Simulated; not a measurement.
**doublet BH− at 6 levels**

Aim: a comparison of 6 runs (UHF/def2-TZVP, U-r2SCAN0/3-21G, U-revPBE/3-21G, UBLYP/3-21G, UBLYP/def2-TZVP, UCAM-B3LYP/def2-TZVP) of doublet BH−. 

The calculation is run with an electronic-structure code.

60 further runs of the same task are left out: 60 set aside as unsound or not needed.

### Step 1. The molecule

BH−: 2 atoms, total charge -1, spin state doublet. As SMILES of the parent species, `[BH]`. The bond length is the one measured for the parent species. That shape belongs to the parent species and isn't relaxed for this state.

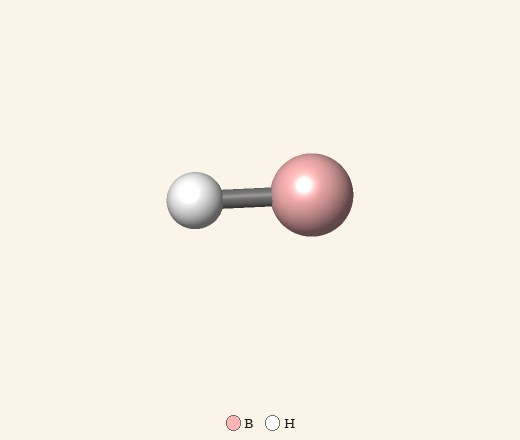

Viewed from a chosen angle; boron pink, hydrogen white.

### Step 2. A single-point energy at UHF/def2-TZVP (run 1)

job.yaml reads:

```yaml
crystal:
  periodic: [false, false, false]
  atoms:
    - {symbol: B, position_ang: [0.000000, 0.000000, 0.000000]}
    - {symbol: H, position_ang: [0.000000, 0.000000, 1.232400]}
basis:
  gaussian:
    orbitals: def2-TZVP
magnetization:
  spin_polarized: true
  initial_magnetization: 1
accuracy: high
total_charge: -1
hamiltonian:
  xc: hf
```

Run with:

```sh
dft run job.yaml --threads 1 --pin off --max-ram 2610MiB --events-out events.jsonl --progress --plain --runs-dir runs
```

The log of the run:

```text
Warning: RAYON_NUM_THREADS=1 ignored (pool sized by the plan → 1); use --threads N
Functional definition: HF
  name "HF"
  exchange = exact_x
  correlation = 0
481 factors; integrals over basis functions are off by at most 3.5e-9 eV
mean field evaluation 1: about -682.0454 eV, gradient 8.8e0 eV
mean field evaluation 2: about -682.0461 eV, gradient 8.8e0 eV
mean field evaluation 4: about -683.2167 eV, gradient 1.3e0 eV
mean field evaluation 8: about -683.2594 eV, gradient 9.8e-4 eV
mean field evaluation 16: about -683.3084 eV, gradient 4.5e-1 eV
mean field evaluation 32: about -683.2593 eV, gradient 2.7e-2 eV
mean field evaluation 64: about -674.5940 eV, gradient 8.1e0 eV
mean field evaluation 96: about -682.1161 eV, gradient 2.6e0 eV
mean field evaluation 128: about -683.2594 eV, gradient 2.1e-5 eV
mean field -683.33236425 eV, -25.1120012068 hartree, gradient 1.9e-8 eV, S^2 1.108340; 3 other end points of the search recorded, 0 dependent functions left out
reference -683.33236425 eV, -25.1120012068 hartree; 4, 3 occupied and 33, 34 virtual orbitals, 481 factors
Total energy: -683.33236425 eV, -25.1120012068 hartree
```

Run time: 0.3 s. Hardware: 1 thread of Arm Neoverse V1, shared host.

### Step 3. A single-point energy at U-r2SCAN0/3-21G (run 2)

input.yaml reads:

```yaml
basis:
  gaussian:
    orbitals: 3-21G.json
crystal:
  periodic: [false, false, false]
  atoms:
    - {symbol: B, position_ang: [0.000000, 0.000000, 0.000000]}
    - {symbol: H, position_ang: [0.000000, 0.000000, 1.232400]}
total_charge: -1
magnetization:
  spin_polarized: true
  initial_magnetization: 1
hamiltonian:
  xc: {name: r2SCAN0}
accuracy: high
```

The basis set 3-21G is read from a file made from the Basis Set Exchange's data (not shown).

Run with:

```sh
dft run input.yaml --threads 1 --pin off --max-ram 2610MiB --events-out events.jsonl --progress --plain --runs-dir runs
```

The log of the run:

```text
Warning: RAYON_NUM_THREADS=1 ignored (pool sized by the plan → 1); use --threads N
Functional definition: r2SCAN0
  name "r2SCAN0"
  parameter a = 0.25
  parameter k0 = 0.174
  parameter k1 = 0.065
  parameter a1 = 4.9479
  exchange = (1 - a)*r2scan_x(k0 = k0, k1 = k1, a1 = a1) + a*exact_x
  correlation = r2scan_c
210 factors; integrals over basis functions are off by at most 2.8e-9 eV
mean field evaluation 1: about -682.6198 eV, gradient 3.4e0 eV
mean field evaluation 2: about -682.7398 eV, gradient 9.7e-1 eV
mean field evaluation 4: about -682.7422 eV, gradient 2.2e-1 eV
mean field evaluation 8: about -682.7428 eV, gradient 3.9e-3 eV
mean field evaluation 16: about -682.7428 eV, gradient 7.5e-8 eV
mean field evaluation 32: about -682.6198 eV, gradient 3.4e0 eV
mean field -682.81524861 eV, -25.0929975575 hartree, gradient 2.9e-8 eV, S^2 1.094523; 5 other end points of the search recorded, 0 dependent functions left out
reference -682.81524926 eV, -25.0929975816 hartree; 4, 3 occupied and 7, 8 virtual orbitals, 210 factors
Total energy: -682.81524926 eV, -25.0929975816 hartree
```

Run time: 2.4 s. Hardware: 1 thread of Arm Neoverse V1, shared host; peak memory 0.11 GiB.

Run 3 isn't shown in full; the table further down has it.

### Step 4. A single-point energy at UBLYP/3-21G (run 4)

input.yaml reads:

```yaml
crystal:
  periodic: [false, false, false]
  atoms:
    - symbol: B
      position_ang: [0.000000, 0.000000, 0.000000]
    - symbol: H
      position_ang: [0.000000, 0.000000, 1.232400]
basis:
  gaussian:
    orbitals: 3-21G.json
total_charge: -1
magnetization:
  spin_polarized: true
  initial_magnetization: 1
hamiltonian:
  xc: {name: BLYP}
accuracy: high
```

The basis set 3-21G is read from a file made from the Basis Set Exchange's data (not shown).

Run with:

```sh
dft run input.yaml --threads 1 --pin off --max-ram 2610MiB --events-out events.jsonl --progress --plain --runs-dir runs
```

The log of the run:

```text
Warning: RAYON_NUM_THREADS=1 ignored (pool sized by the plan → 1); use --threads N
Functional definition: BLYP
  name "BLYP"
  parameter beta = 0.0042
  parameter a = 0.04918
  parameter b = 0.132
  parameter c = 0.2533
  parameter d = 0.349
  exchange = b88_x(beta = beta)
  correlation = lyp_c(a = a, b = b, c = c, d = d)
210 factors; integrals over basis functions are off by at most 2.8e-9 eV
mean field evaluation 1: about -682.5978 eV, gradient 2.8e0 eV
mean field evaluation 2: about -682.7022 eV, gradient 1.2e0 eV
mean field evaluation 4: about -682.7123 eV, gradient 2.5e-1 eV
mean field evaluation 8: about -682.7129 eV, gradient 1.5e-3 eV
mean field evaluation 16: about -682.7129 eV, gradient 7.8e-9 eV
mean field evaluation 32: about -680.8704 eV, gradient 3.0e0 eV
mean field -682.71292902 eV, -25.0892373819 hartree, gradient 4.8e-9 eV, S^2 0.751120; 2 other end points of the search recorded, 0 dependent functions left out
reference -682.71296097 eV, -25.0892385561 hartree; 4, 3 occupied and 7, 8 virtual orbitals, 210 factors
Total energy: -682.71296097 eV, -25.0892385561 hartree
```

Wall time 0.6 s (1 thread of Arm Neoverse V1, shared host).

Run 5 isn't shown in full; the table further down has it.

### Step 5. A single-point energy at UCAM-B3LYP/def2-TZVP (run 6)

in.yaml reads:

```yaml
crystal:
  periodic: [false, false, false]
  atoms:
    - {symbol: B, position_ang: [0.000000, 0.000000, 0.000000]}
    - {symbol: H, position_ang: [0.000000, 0.000000, 1.232400]}
basis:
  gaussian: {orbitals: def2-TZVP}
total_charge: -1
magnetization: {spin_polarized: true, initial_magnetization: 1}
hamiltonian: {xc: {name: CAM-B3LYP}}
accuracy: high
```

Run with:

```sh
dft run in.yaml --threads 1 --pin off --max-ram 2610MiB --events-out events.jsonl --progress --plain --runs-dir runs
```

The log of the run:

```text
Warning: RAYON_NUM_THREADS=1 ignored (pool sized by the plan → 1); use --threads N
Functional definition: CAM-B3LYP
  name "CAM-B3LYP"
  parameter alpha = 0.19
  parameter beta = 0.46
  parameter omega = 0.33/bohr
  parameter ac = 0.81
  exchange = (1 - alpha - beta)*b88_x + beta*b88_x_sr(omega) + alpha*exact_x + beta*exact_x_lr(omega)
  correlation = (1 - ac)*vwn5_c + ac*lyp_c
481 factors; integrals over basis functions are off by at most 3.5e-9 eV
177 factors; integrals over basis functions are off by at most 1.7e-9 eV
mean field evaluation 1: about -687.3054 eV, gradient 6.3e0 eV
mean field evaluation 2: about -687.6977 eV, gradient 3.4e0 eV
mean field evaluation 4: about -687.7972 eV, gradient 1.7e-1 eV
mean field evaluation 8: about -687.7981 eV, gradient 8.9e-3 eV
mean field evaluation 16: about -687.7981 eV, gradient 7.6e-7 eV
mean field -687.79809998 eV, -25.2761139680 hartree, gradient 6.1e-8 eV, S^2 0.754059; 1 other end points of the search recorded, 0 dependent functions left out
reference -687.79811136 eV, -25.2761143861 hartree; 4, 3 occupied and 33, 34 virtual orbitals, 481 factors
Total energy: -687.79811136 eV, -25.2761143861 hartree
```

Run time: 1.2 s. Hardware: 1 thread of Arm Neoverse V1, shared host.

### Step 6. The series

| run | level | energy (Eh) | ⟨S²⟩ | wall time |
| --- | --- | --- | --- | --- |
| 1 | UHF/def2-TZVP | -25.112001 | 1.108 | 0.3 s |
| 2 | U-r2SCAN0/3-21G | -25.092998 | 1.095 | 2.4 s |
| 3 | U-revPBE/3-21G | -25.103209 | 0.895 | 1.1 s |
| 4 | UBLYP/3-21G | -25.089239 | 0.751 | 0.6 s |
| 5 | UBLYP/def2-TZVP | -25.281809 | 0.753 | 1.9 s |
| 6 | UCAM-B3LYP/def2-TZVP | -25.276114 | 0.754 | 1.2 s |

### Step 7. What came out

| quantity | value |
| --- | --- |
| run 6: total energy | -25.27611 Eh |
| run 6: ⟨S²⟩ | 0.754 |

**Reading.** Totals of different functionals can't be ranked against each other. Spin contamination of the reference: run 1 ⟨S²⟩ = 1.11, run 2 ⟨S²⟩ = 1.09, run 3 ⟨S²⟩ = 0.89. All runs together took 7.5 s, the longest 2.4 s.
